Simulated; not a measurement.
# Where Cs sits on Ir(111)

Cs atoms on one face of an Ir(111) slab of four planes, one for every four atoms of the outermost plane. The atoms were relaxed with PBE. Deeper planes are drawn paler.

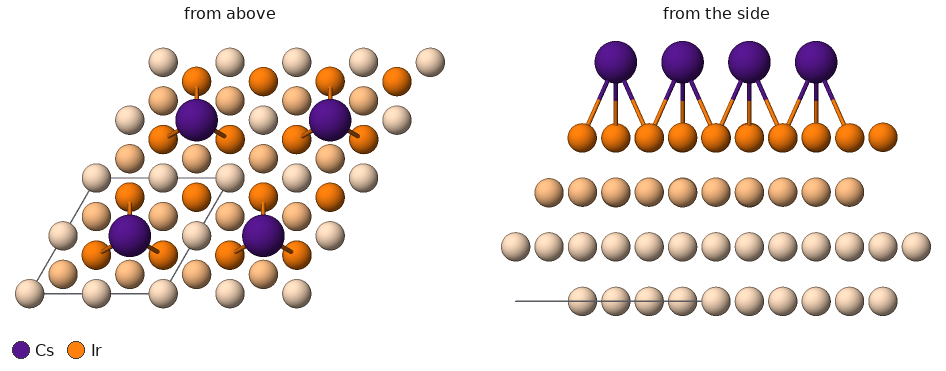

Each Cs sits in a hollow between three atoms, 3.07 Å above the outermost plane of Ir, with Cs–Ir distances of 3.46 Å. No atom of the second plane lies below it, which makes it the fcc hollow. Whether another site would be lower in energy isn't told by this run.

Measured cost: 4 min on 4 threads of Arm Neoverse V2, shared host (relaxation of atoms and DOS, PBE, CsIr16, 17 atoms, k-mesh 7×7×1, cutoff 420 eV).
